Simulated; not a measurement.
# Bi: candidate structures, part 2 of 4

2 trial structures of Bi are relaxed, then compared.

DFT PBE, scalar-relativistic, plane waves, PAW.

## Step 4: Relaxing cell and atoms (candidate A)

input.yaml

```yaml
crystal:
  lattice:
    - [5.3313234935, 0.0, 0.0]
    - [-2.6656617467, 4.6170615811, 0.0]
    - [0.0, 0.0, 7.6157422311]
  atoms:
    - { symbol: Bi, position: [0.3333333333, 0.6666666667, 0.4528700098] }
    - { symbol: Bi, position: [0.6666666667, 0.3333333333, 0.9528700098] }
    - { symbol: Bi, position: [0.6666666667, 0.3333333333, 0.5471299902] }
    - { symbol: Bi, position: [0.3333333333, 0.6666666667, 0.0471299902] }
basis:
  ecutwfc: 420
kpoints:
  mp_grid: { grid: [9, 9, 6] }
hamiltonian:
  xc: pbe
scf:
  occupations: { method: gaussian, width: 0.01 }
output:
  forces: true
  stress: true
  eigenvalues: true
relax:
  adjacent_minimum: "off"
  f_tol: 0.01
  max_steps: 80
  cell: { stress_tol: 0.05 }
```

The log of the run:

```text
Warning: RAYON_NUM_THREADS=1 ignored (pool sized by the plan → 1); use --threads N
Engine: dft, aarch64-unknown-linux-gnu
Pseudopotentials: kind: paw
Pseudopotential: Bi, paw, valence charge 15, recommended cutoff 420 eV (normal), Bi.paw
Functional definition: PBE
  parameter kappa = 0.804
  parameter beta = 0.06672455060314922
  exchange = pbe_x(kappa = kappa, mu = beta*pi^2/3)
  correlation = pbe_c(beta = beta)
Crystal: 4 atoms, lattice volume = 187.462 Å³
Basis set: ecut = 420 eV, 3643 PW (Γ), exchange–correlation on 72×72×108 points (8 copies of the dense FFT grid, shifted against one another)
Bands: 36, of which v1, the nominal top of the filled ones, is band 30 counted from 1 (29 counted from 0)
Symmetry: 24 space group operations
Space group: P63/mmc (ITA 194), of the structure as read, at distance tolerance 5.7e-5 Å
k-points: 48 of 486
Non-local potential: Bi, projectors of the file, l = 0: 2, l = 1: 2, l = 2: 2, l = 3: 2
PAW form: soft (Blöchl's): semilocal exchange-correlation on the pseudo side does not see the compensation charge
PAW one-centre angular grid: Bi, 590 points (default); XC on 64 Gauss nodes
Initial density: superposition of atomic densities (neutral atoms: chi_scale 0, normalization atom), corrected by the library's trained network
Initial wavefunctions: pseudopotential atomic-orbital guess
Functional: x = pbe(κ = 0.804, μ = 0.2195149727645171), c = pbe(β = 0.06672455060314922)
SCF iter   1: F=—  HF=-49585.869501 eV  |F-HF|=—  |Δ(HF+E_count)|=         —  Δρ=1.10e-3  dr2=5.01e-3  ethr=1.77e-3  ⟨swp⟩=7.1  Hψ=7681  notcnv=0
preconditioner: auto → LDOS  [insulator: Δε(μ)=0.237 eV  Ē_g=7.716 eV  σ=0.010 eV  W_gap=0.67  n_scr=34 (ndim 8)  ℏωp=12.1 eV  f_vac=0.136  D(μ)=2.65/eV (n_scr^D=20)  ε∞_Penn≈3.5  β→1.0]
SCF iter   2: F=—  HF=-49585.869895 eV  |F-HF|=—  |Δ(HF+E_count)|=   3.94e-4  Δρ=4.20e-4  dr2=6.58e-4  ethr=8.35e-6  ⟨swp⟩=3.1  Hψ=3989  notcnv=0  defer=75
SCF iter   3: F=—  HF=-49585.870082 eV  |F-HF|=—  |Δ(HF+E_count)|=   1.88e-4  Δρ=3.70e-4  dr2=3.84e-4  ethr=1.10e-6  ⟨swp⟩=2.0  Hψ=3306  notcnv=0  defer=75
SCF iter   4: F=—  HF=-49585.869966 eV  |F-HF|=—  |Δ(HF+E_count)|=   1.17e-4  Δρ=6.43e-5  dr2=1.29e-5  ethr=6.41e-7  ⟨swp⟩=2.0  Hψ=3296  notcnv=0  defer=75
SCF iter   5: F=—  HF=-49585.870197 eV  |F-HF|=—  |Δ(HF+E_count)|=   2.32e-4  Δρ=2.00e-5  dr2=7.51e-7  ethr=2.15e-8  ⟨swp⟩=2.0  Hψ=3092  notcnv=0  defer=75
SCF iter   6: F=-49585.870199 eV  HF=-49585.870199 eV  |F-HF|=3.18e-7  |Δ(HF+E_count)|=   1.16e-6  Δρ=5.22e-6  dr2=7.07e-8  ethr=1.67e-10  ⟨swp⟩=9.5  Hψ=8411  notcnv=0
SCF 1 converged in 6 iterations: F = -49585.870199 eV  dr2 = 7.07e-8
relax step   1: F+E_penalty+E_count = -49585.87019884 eV  Δ(F+E_penalty+E_count) = +0.000e0 eV  max|allowed force component| = 6.682e-2 eV/Å  Δτ_max = 0.0000 Å  P = +0.186 GPa  Ω = 187.462 Å³  (6 SCF iters, dr2 threshold 1.00e-7 eV, accepted)
Crystal: 4 atoms, lattice volume = 188.662 Å³
Basis set: ecut = 420 eV, 3667 PW (Γ), exchange–correlation on 72×72×108 points (8 copies of the dense FFT grid, shifted against one another)
Initial density: handed on by an earlier stage of this run
Initial wavefunctions: those handed on with the density
iter 1 solved again at ethr=6.00e-7 eV; its pass at ethr=3.10e-3 eV (dr2=3.60e-4 eV) is discarded
SCF iter   1: F=—  HF=-49585.881808 eV  |F-HF|=—  |Δ(HF+E_count)|=         —  Δρ=4.54e-4  dr2=3.61e-4  ethr=6.00e-7  ⟨swp⟩=3.2  Hψ=11882  notcnv=0
preconditioner: auto → Resta (q_TF=auto, 2.254 Å⁻¹)  ε∞=3.5  [insulator: Δε(μ)=0.108 eV  Ē_g=7.683 eV  σ=0.010 eV  W_gap=1.00  n_scr=34 (ndim 8)  ℏωp=12.1 eV  f_vac=0.150  D(μ)=0.00/eV (n_scr^D=0)  ε∞_Penn≈3.5]
SCF iter   2: F=—  HF=-49585.881825 eV  |F-HF|=—  |Δ(HF+E_count)|=   1.76e-5  Δρ=2.41e-4  dr2=8.26e-5  ethr=6.00e-7  ⟨swp⟩=2.4  Hψ=3101  notcnv=0
SCF iter   3: F=—  HF=-49585.881829 eV  |F-HF|=—  |Δ(HF+E_count)|=   4.22e-6  Δρ=3.43e-5  dr2=1.86e-6  ethr=1.38e-7  ⟨swp⟩=2.9  Hψ=3068  notcnv=0
SCF iter   4: F=-49585.881831 eV  HF=-49585.881831 eV  |F-HF|=2.99e-7  |Δ(HF+E_count)|=   1.81e-6  Δρ=6.73e-6  dr2=1.08e-7  ethr=6.67e-10  ⟨swp⟩=7.1  Hψ=8095  notcnv=0
SCF 2 converged in 4 iterations: F = -49585.881831 eV  dr2 = 1.08e-7
relax step   2: F+E_penalty+E_count = -49585.88183149 eV  Δ(F+E_penalty+E_count) = -1.163e-2 eV  max|allowed force component| = 5.511e-2 eV/Å  Δτ_max = 0.0038 Å  P = -0.047 GPa  Ω = 188.662 Å³  energy of the carried Pulay correction = -1.613e-4 eV  (4 SCF iters, dr2 threshold 4.00e-7 eV, accepted)
Crystal: 4 atoms, lattice volume = 188.019 Å³
Basis set: ecut = 420 eV, 3607 PW (Γ), exchange–correlation on 72×72×108 points (8 copies of the dense FFT grid, shifted against one another)
iter 1 solved again at ethr=1.32e-6 eV; its pass at ethr=3.10e-3 eV (dr2=7.94e-4 eV) is discarded
SCF iter   1: F=—  HF=-49585.891946 eV  |F-HF|=—  |Δ(HF+E_count)|=         —  Δρ=9.13e-4  dr2=9.93e-4  ethr=1.32e-6  ⟨swp⟩=3.0  Hψ=12007  notcnv=0
preconditioner: auto → Resta (q_TF=auto, 2.255 Å⁻¹)  ε∞=3.5  [insulator: Δε(μ)=0.245 eV  Ē_g=7.673 eV  σ=0.010 eV  W_gap=1.00  n_scr=34 (ndim 8)  ℏωp=12.1 eV  f_vac=0.155  D(μ)=0.00/eV (n_scr^D=0)  ε∞_Penn≈3.5]
SCF iter   2: F=—  HF=-49585.891942 eV  |F-HF|=—  |Δ(HF+E_count)|=   4.08e-6  Δρ=5.01e-4  dr2=2.88e-4  ethr=1.32e-6  ⟨swp⟩=1.9  Hψ=1968  notcnv=0
SCF iter   3: F=—  HF=-49585.891997 eV  |F-HF|=—  |Δ(HF+E_count)|=   5.47e-5  Δρ=4.11e-5  dr2=4.06e-6  ethr=4.80e-7  ⟨swp⟩=2.0  Hψ=2231  notcnv=0
SCF iter   4: F=—  HF=-49585.892180 eV  |F-HF|=—  |Δ(HF+E_count)|=   1.83e-4  Δρ=1.43e-5  dr2=5.60e-7  ethr=6.77e-9  ⟨swp⟩=2.0  Hψ=3168  notcnv=0
SCF iter   5: F=-49585.892180 eV  HF=-49585.892180 eV  |F-HF|=6.27e-8  |Δ(HF+E_count)|=   8.16e-7  Δρ=2.94e-6  dr2=3.10e-8  ethr=3.16e-10  ⟨swp⟩=6.8  Hψ=7012  notcnv=0
the search or the solves at the SCF's close seem to have found levels that the self-consistency loop had missed (the run counts 1). By its estimate they hold under 1e-12 electrons; where the run keeps them, the occupations were computed again with them
SCF 3 converged in 5 iterations: F = -49585.892180 eV  dr2 = 3.10e-8
relax step   3: F+E_penalty+E_count = -49585.89218044 eV  Δ(F+E_penalty+E_count) = -1.035e-2 eV  max|allowed force component| = 8.310e-2 eV/Å  Δτ_max = 0.0401 Å  P = -0.294 GPa  Ω = 188.019 Å³  energy of the carried Pulay correction = -7.503e-5 eV  (5 SCF iters, dr2 threshold 1.90e-7 eV, accepted)
Crystal: 4 atoms, lattice volume = 184.556 Å³
Basis set: ecut = 420 eV, 3583 PW (Γ), exchange–correlation on 72×72×108 points (8 copies of the dense FFT grid, shifted against one another)
iter 1 solved again at ethr=3.65e-7 eV; its pass at ethr=3.10e-3 eV (dr2=2.19e-4 eV) is discarded
SCF iter   1: F=—  HF=-49585.897758 eV  |F-HF|=—  |Δ(HF+E_count)|=         —  Δρ=4.04e-4  dr2=1.83e-4  ethr=3.65e-7  ⟨swp⟩=3.1  Hψ=10934  notcnv=0
preconditioner: auto → Resta (q_TF=auto, 2.262 Å⁻¹)  ε∞=3.5  [insulator: Δε(μ)=0.206 eV  Ē_g=7.726 eV  σ=0.010 eV  W_gap=1.00  n_scr=34 (ndim 8)  ℏωp=12.2 eV  f_vac=0.149  D(μ)=0.00/eV (n_scr^D=0)  ε∞_Penn≈3.5]
SCF iter   2: F=—  HF=-49585.897805 eV  |F-HF|=—  |Δ(HF+E_count)|=   4.72e-5  Δρ=2.28e-4  dr2=7.30e-5  ethr=3.06e-7  ⟨swp⟩=1.0  Hψ=1728  notcnv=0
SCF iter   3: F=—  HF=-49585.897819 eV  |F-HF|=—  |Δ(HF+E_count)|=   1.42e-5  Δρ=3.55e-5  dr2=5.33e-6  ethr=1.22e-7  ⟨swp⟩=2.0  Hψ=1993  notcnv=0
SCF iter   4: F=—  HF=-49585.897821 eV  |F-HF|=—  |Δ(HF+E_count)|=   2.08e-6  Δρ=1.67e-5  dr2=1.04e-6  ethr=8.89e-9  ⟨swp⟩=2.0  Hψ=3168  notcnv=0
SCF iter   5: F=-49585.897823 eV  HF=-49585.897823 eV  |F-HF|=2.00e-7  |Δ(HF+E_count)|=   1.72e-6  Δρ=4.77e-6  dr2=6.65e-8  ethr=6.67e-10  ⟨swp⟩=6.7  Hψ=6876  notcnv=0
SCF 4 converged in 5 iterations: F = -49585.897823 eV  dr2 = 6.65e-8
relax step   4: F+E_penalty+E_count = -49585.89782342 eV  Δ(F+E_penalty+E_count) = -5.643e-3 eV  max|allowed force component| = 1.841e-3 eV/Å  Δτ_max = 0.0232 Å  P = +0.076 GPa  Ω = 184.556 Å³  energy of the carried Pulay correction = +3.948e-4 eV  (5 SCF iters, dr2 threshold 4.00e-7 eV, accepted)
Crystal: 4 atoms, lattice volume = 184.893 Å³
Basis set: ecut = 420 eV, 3571 PW (Γ), exchange–correlation on 72×72×108 points (8 copies of the dense FFT grid, shifted against one another)
iter 1 solved again at ethr=5.72e-8 eV; its pass at ethr=3.10e-3 eV (dr2=3.43e-5 eV) is discarded
SCF iter   1: F=—  HF=-49585.897796 eV  |F-HF|=—  |Δ(HF+E_count)|=         —  Δρ=6.88e-5  dr2=8.57e-6  ethr=5.72e-8  ⟨swp⟩=3.0  Hψ=10044  notcnv=0
preconditioner: auto → Resta (q_TF=auto, 2.262 Å⁻¹)  ε∞=3.5  [insulator: Δε(μ)=0.205 eV  Ē_g=7.717 eV  σ=0.010 eV  W_gap=1.00  n_scr=34 (ndim 8)  ℏωp=12.2 eV  f_vac=0.152  D(μ)=0.00/eV (n_scr^D=0)  ε∞_Penn≈3.5]
SCF iter   2: F=—  HF=-49585.897977 eV  |F-HF|=—  |Δ(HF+E_count)|=   1.81e-4  Δρ=3.82e-5  dr2=2.80e-6  ethr=1.43e-8  ⟨swp⟩=1.1  Hψ=1734  notcnv=0
SCF iter   3: F=—  HF=-49585.897976 eV  |F-HF|=—  |Δ(HF+E_count)|=   4.34e-7  Δρ=3.72e-6  dr2=4.45e-8  ethr=4.67e-9  ⟨swp⟩=2.0  Hψ=2206  notcnv=0
SCF iter   4: F=-49585.897976 eV  HF=-49585.897976 eV  |F-HF|=4.19e-9  |Δ(HF+E_count)|=   8.51e-9  Δρ=1.61e-6  dr2=5.07e-9  ethr=4.91e-11  ⟨swp⟩=5.8  Hψ=7021  notcnv=0
SCF 5 converged in 4 iterations: F = -49585.897976 eV  dr2 = 5.07e-9
relax step   5: F+E_penalty+E_count = -49585.89797642 eV  Δ(F+E_penalty+E_count) = -1.530e-4 eV  max|allowed force component| = 5.042e-4 eV/Å  Δτ_max = 0.0026 Å  P = -0.009 GPa  Ω = 184.893 Å³  energy of the carried Pulay correction = +3.488e-4 eV  (4 SCF iters, dr2 threshold 2.95e-8 eV, accepted)
Basis set: ecut = 420 eV, 3571 PW (Γ), exchange–correlation on 80×80×100 points (8 copies of the dense FFT grid, shifted against one another)
Initial wavefunctions: pseudopotential atomic-orbital guess (no wavefunctions were taken with the density)
iter 1 solved again at ethr=3.15e-8 eV; its pass at ethr=3.10e-3 eV (dr2=1.89e-5 eV) is discarded
SCF iter   1: F=—  HF=-49585.894472 eV  |F-HF|=—  |Δ(HF+E_count)|=         —  Δρ=1.68e-4  dr2=1.97e-6  ethr=3.15e-8  ⟨swp⟩=4.1  Hψ=13371  notcnv=0
preconditioner: auto → Resta (q_TF=auto, 2.262 Å⁻¹)  ε∞=3.5  [insulator: Δε(μ)=0.206 eV  Ē_g=7.717 eV  σ=0.010 eV  W_gap=1.00  n_scr=34 (ndim 8)  ℏωp=12.2 eV  f_vac=0.151  D(μ)=0.00/eV (n_scr^D=0)  ε∞_Penn≈3.5]
SCF iter   2: F=—  HF=-49585.896746 eV  |F-HF|=—  |Δ(HF+E_count)|=   2.27e-3  Δρ=8.51e-5  dr2=4.31e-7  ethr=3.29e-9  ⟨swp⟩=2.4  Hψ=2457  notcnv=0
SCF iter   3: F=—  HF=-49585.897624 eV  |F-HF|=—  |Δ(HF+E_count)|=   8.78e-4  Δρ=9.22e-6  dr2=2.34e-8  ethr=7.18e-10  ⟨swp⟩=2.9  Hψ=2465  notcnv=0
SCF iter   4: F=—  HF=-49585.897634 eV  |F-HF|=—  |Δ(HF+E_count)|=   9.84e-6  Δρ=1.00e-6  dr2=5.22e-9  ethr=3.90e-11  ⟨swp⟩=2.3  Hψ=3236  notcnv=0
SCF iter   5: F=—  HF=-49585.897634 eV  |F-HF|=—  |Δ(HF+E_count)|=   2.32e-8  Δρ=3.70e-7  dr2=1.07e-9  ethr=8.70e-12  ⟨swp⟩=2.0  Hψ=2196  notcnv=0
SCF iter   6: F=-49585.897634 eV  HF=-49585.897634 eV  |F-HF|=1.16e-10  |Δ(HF+E_count)|=   3.00e-9  Δρ=7.34e-8  dr2=1.10e-11  ethr=1.00e-12  ⟨swp⟩=4.1  Hψ=7799  notcnv=0
SCF 6 converged in 6 iterations: F = -49585.897634 eV  dr2 = 1.10e-11
relax step   6: F+E_penalty+E_count = -49585.89763426 eV  Δ(F+E_penalty+E_count) = +3.422e-4 eV  max|allowed force component| = 5.072e-4 eV/Å  Δτ_max = 0.0000 Å  P = -0.011 GPa  Ω = 184.893 Å³  stress off target by 2.29e-2 GPa  SCF on the basis re-selected at this cell (its energy is not comparable with the rows above)  (6 SCF iters)
basis re-selected at this cell: Δ(F+E_penalty+E_count) = +3.422e-4 eV, ΔP = -0.002 GPa vs the last step (what re-selecting the basis moved, of the pressure what is left beyond the Pulay correction that the steps carried, after the strain that the cell walked since its last selection, with what the two solves' SCF thresholds leave and, on support functions, any second-order correction that the steps lacked; it is no measure of the basis error at this ecutwfc). The dense FFT grid was sized anew with the basis: this SCF ran on 40×40×50 points, the steps before it on 36×36×54, so part of this shift can come from that change (see relax.cell in the input reference). This SCF's stress stands 2.29e-2 GPa from its target on what of the cell is left free (relax.cell.stress_tol is 5.00e-2 GPa) and its largest allowed force component is 5.07e-4 eV/Å (relax.f_tol is 1.00e-2 eV/Å): within both
SCF converged after 6 iterations
Free energy (F): -49585.897634 eV
Harris-Foulkes:  -49585.897634 eV  (|F-HF|=1.16e-10)
Internal energy: -49585.897634 eV  (E = F + TS)
E sigma→0 (E₀):  -49585.897634 eV
Fermi energy:    6.926988 eV
--- Per-component energies (eV) ---
  E_band       = -627.234488
  E_kinetic    = 1207.419762
  E_local      = -7487.278273  (includes V_loc(G=0)·N_el)
  E_nonlocal   = 2236.837635
  E_hartree    = 2566.624608
  E_xc         = -603.200863
  E_vxc        = -574.207184  (∫ρ·V_xc dr)
  E_paw        = -42651.941789  (= ΣΔE_a)
  E_vpaw       = -1143.253730  (= ΣTr[D̂ρ^β])
  E_aug_tail   = -0.001739  (compensation charges beyond the density's cutoff)
  E_ewald      = -4854.356975
  E_smearing   = -0.000000  (= −TS)
  E_closure    = 0.000000  (closes the sum)
  Σ components = -49585.897634   (vs F -49585.897634, Δ=0.00e0)
--- Forces (eV/Å), atoms counted from 1 ---
  atom   1  Bi     0.00000000     0.00000000    -0.00050718
  atom   2  Bi    -0.00000000    -0.00000000    -0.00050718
  atom   3  Bi    -0.00000000    -0.00000000     0.00050718
  atom   4  Bi     0.00000000     0.00000000     0.00050718
  max |Σ_I F_I| component: 2.96e-16 eV/Å
--- Stress (GPa, compression-positive) ---
       -0.004365       0.000000       0.000000
        0.000000      -0.004365      -0.000000
        0.000000      -0.000000      -0.022927
  P = ⅓ Tr σ = -0.0106 GPa (-0.106 kbar)
--- Band table (eV; the first three rows and the last of 48) ---
  k-point 0: bands = ["-16.3982", "-16.2999", "-16.2930", "-16.2930", "-16.2837", "-16.2837", "-16.2705", "-16.2705", "-16.2100", "-16.2100", "-16.1854", "-16.1854", "-16.1494", "-16.1432", "-16.1432", "-16.1175", "-16.1175", "-16.1171", "-16.1171", "-16.0348", "-6.0214", "-4.6565", "-3.0894", "-1.3300", "2.9198", "3.8583", "3.8583", "5.1422", "5.1422", "5.3664", "7.0499", "7.0499", "8.5983", "8.7424", "8.7424", "9.9853"]
  k-point 1: bands = ["-16.3918", "-16.3068", "-16.2920", "-16.2920", "-16.2827", "-16.2827", "-16.2694", "-16.2694", "-16.2194", "-16.2194", "-16.1769", "-16.1769", "-16.1436", "-16.1436", "-16.1415", "-16.1182", "-16.1182", "-16.1181", "-16.1181", "-16.0424", "-5.9607", "-4.8172", "-2.9259", "-1.4485", "3.1334", "3.9220", "3.9220", "5.0149", "5.0149", "5.5158", "7.1637", "7.1637", "7.9630", "8.5936", "8.5936", "10.2811"]
  k-point 2: bands = ["-16.3741", "-16.3252", "-16.2893", "-16.2893", "-16.2828", "-16.2828", "-16.2633", "-16.2633", "-16.2354", "-16.2354", "-16.1638", "-16.1638", "-16.1459", "-16.1459", "-16.1204", "-16.1204", "-16.1202", "-16.1196", "-16.1196", "-16.0632", "-5.7830", "-5.1556", "-2.5658", "-1.7539", "3.7404", "4.1059", "4.1059", "4.7186", "4.7186", "5.4616", "7.4486", "7.4486", "7.5080", "8.2392", "8.2392", "9.5843"]
  k-point 47: bands = ["-16.3684", "-16.3684", "-16.3430", "-16.3430", "-16.2676", "-16.2676", "-16.2518", "-16.2518", "-16.2239", "-16.2239", "-16.1812", "-16.1812", "-16.1499", "-16.1499", "-16.1476", "-16.1476", "-16.0637", "-16.0637", "-16.0603", "-16.0603", "-4.6562", "-4.6562", "-3.6150", "-3.6150", "3.1550", "3.1550", "4.8593", "4.8593", "5.9384", "5.9384", "7.5901", "7.5901", "7.9007", "7.9007", "10.2809", "10.2809"]
--- Relaxed structure (5 steps of the walk, 5 accepted, 1 SCFs on fresh bases) ---
  F+E_penalty+E_count = -49585.89763426 eV   max|allowed force component| = 5.072e-4 eV/Å   (the final SCF, on the basis selected at the relaxed cell)
  cell:  # Å, volume = 184.8926 Å³
    - [5.433510517354193, -2.9420734946050154e-11, 0.0]
    - [-2.7167552586516175, 4.70555813977337, 0.0]
    - [0.0, 0.0, 7.231493297844038]
  atoms:
    - { symbol: Bi, position: [0.3333333333333333, 0.6666666666666667, 0.4620294106949765] }
    - { symbol: Bi, position: [0.6666666666666666, 0.3333333333333333, 0.9620294106949766] }
    - { symbol: Bi, position: [0.6666666666666666, 0.3333333333333333, 0.5379705893050236] }
    - { symbol: Bi, position: [0.3333333333333333, 0.6666666666666667, 0.03797058930502361] }
```

Run time: 1.9 min. Hardware: 1 thread of an Arm CPU, shared host; peak memory 0.54 GiB.

Relaxation path:

```
step  E - E(step 1) (eV/cell)  largest force component (eV/Å)  pressure (GPa)  volume (Å³)
   1                   0.0000                          0.0668            0.19       187.46
   2                  -0.0116                          0.0551           -0.05       188.66
   3                  -0.0220                          0.0831           -0.29       188.02
   4                  -0.0276                          0.0018            0.08       184.56
   5                  -0.0278                          0.0005           -0.01       184.89
   6                  -0.0274                          0.0005           -0.01       184.89
```

Step 1 is the start. Step 6 repeats the geometry before it on a plane-wave basis chosen anew for that cell, so its energy need not be comparable with the rows above.

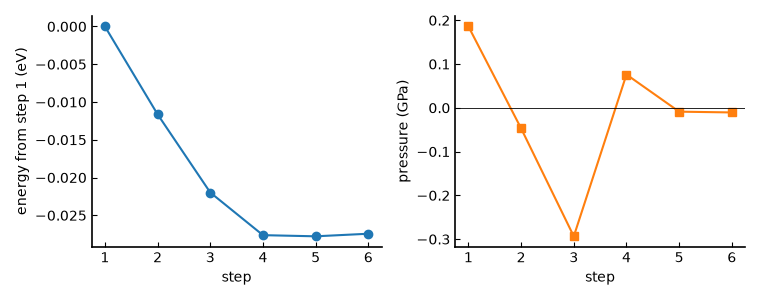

Energy and pressure along the relaxation.

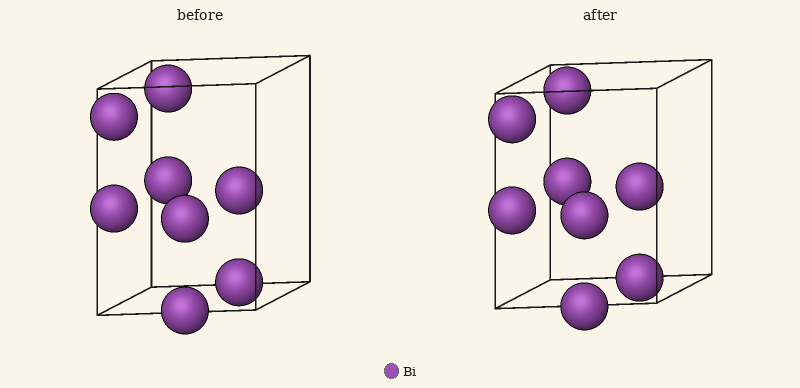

The structure before (left) and after (right) the relaxation, drawn at the same scale.

|  | before | after | change |
| --- | --- | --- | --- |
| a (Å) | 5.331 | 5.434 | +1.9 % |
| b (Å) | 5.331 | 5.434 | +1.9 % |
| c (Å) | 7.616 | 7.231 | -5.0 % |
| volume (Å³/atom) | 46.87 | 46.22 | -1.4 % |
| shortest distance (Å) | 3.090 | 3.067 | -0.8 % |
| space group (0.01 Å) | P6_3/mmc | P6_3/mmc | same |

Forces and stress were held to the start's 24 operations: a distortion of lower symmetry was not tested.

## Step 5: Candidate B: beta-tungsten (A15) type (Pm-3n, No. 223)

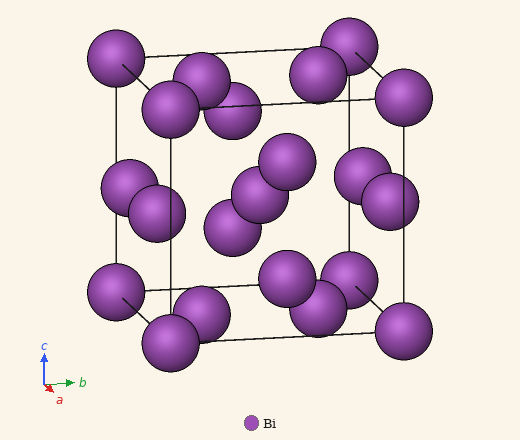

The start of candidate B, seen slightly off an axis (bismuth purple); 1×1×1 cells, with atoms on the faces drawn twice.

```cif
data_structure
_symmetry_space_group_name_H-M 'P 1'
_symmetry_Int_Tables_number 1
_cell_length_a 6.5291
_cell_length_b 6.5291
_cell_length_c 6.5291
_cell_angle_alpha 90.000
_cell_angle_beta 90.000
_cell_angle_gamma 90.000
_cell_volume 278.33
loop_
_atom_site_label
_atom_site_type_symbol
_atom_site_fract_x
_atom_site_fract_y
_atom_site_fract_z
_atom_site_occupancy
Bi1 Bi 0.50000 0.50000 0.50000 1
Bi2 Bi 0.00000 0.00000 0.00000 1
Bi3 Bi 0.25000 0.00000 0.50000 1
Bi4 Bi 0.50000 0.25000 0.00000 1
Bi5 Bi 0.50000 0.75000 0.00000 1
Bi6 Bi 0.75000 0.00000 0.50000 1
Bi7 Bi 0.00000 0.50000 0.75000 1
Bi8 Bi 0.00000 0.50000 0.25000 1
```

## Step 6: Quick check of gap, pressure and forces (candidate B)

input.yaml

```yaml
crystal:
  lattice:
    - [6.5290672059, 0.0, 0.0]
    - [0.0, 6.5290672059, 0.0]
    - [0.0, 0.0, 6.5290672059]
  atoms:
    - { symbol: Bi, position: [0.5, 0.5, 0.5] }
    - { symbol: Bi, position: [0.0, 0.0, 0.0] }
    - { symbol: Bi, position: [0.25, 0.0, 0.5] }
    - { symbol: Bi, position: [0.5, 0.25, 0.0] }
    - { symbol: Bi, position: [0.5, 0.75, 0.0] }
    - { symbol: Bi, position: [0.75, 0.0, 0.5] }
    - { symbol: Bi, position: [0.0, 0.5, 0.75] }
    - { symbol: Bi, position: [0.0, 0.5, 0.25] }
basis:
  ecutwfc: 420
kpoints:
  mp_grid: { grid: [4, 4, 4] }
hamiltonian:
  xc: pbe
scf:
  occupations: { method: gaussian, width: 0.1 }
  lower_state_search: "off"
output:
  forces: true
  stress: true
  eigenvalues: true
```

The log of the run, shortened:

```text
[...]
SCF converged after 7 iterations
Free energy (F): -99170.124123 eV
[...]
E sigma→0 (E₀):  -99170.097412 eV
Entropy (-TS):   -0.053423 eV (-6.678 meV/atom)
Fermi energy:    10.205492 eV
[...]
--- Forces (eV/Å), atoms counted from 1 ---
  atom   1  Bi     0.00000000    -0.00000000    -0.00000000
  atom   2  Bi     0.00000000     0.00000000    -0.00000000
  atom   3  Bi     0.00000000     0.00000000     0.00000000
[...]
  atom   5  Bi    -0.00000000     0.00000000     0.00000000
  atom   6  Bi     0.00000000    -0.00000000     0.00000000
  atom   7  Bi    -0.00000000    -0.00000000     0.00000000
  atom   8  Bi    -0.00000000    -0.00000000    -0.00000000
[...]
--- Stress (GPa, compression-positive) ---
       -2.859082      -0.000000      -0.000000
        0.000000      -2.859082       0.000000
        0.000000       0.000000      -2.859082
  P = ⅓ Tr σ = -2.8591 GPa (-28.591 kbar)
--- Band table (eV; the first three rows and the last of 10) ---
[...]
```

Run time: 11 s. Hardware: 1 thread of an Arm CPU, shared host; peak memory 0.51 GiB.

The probe gives pressure -2.9 GPa, largest force 0.00 eV/Å, gap on this mesh none (metal). By this gap the next run takes a mesh of 6×6×6.

(Continued in part 3 of 4.)
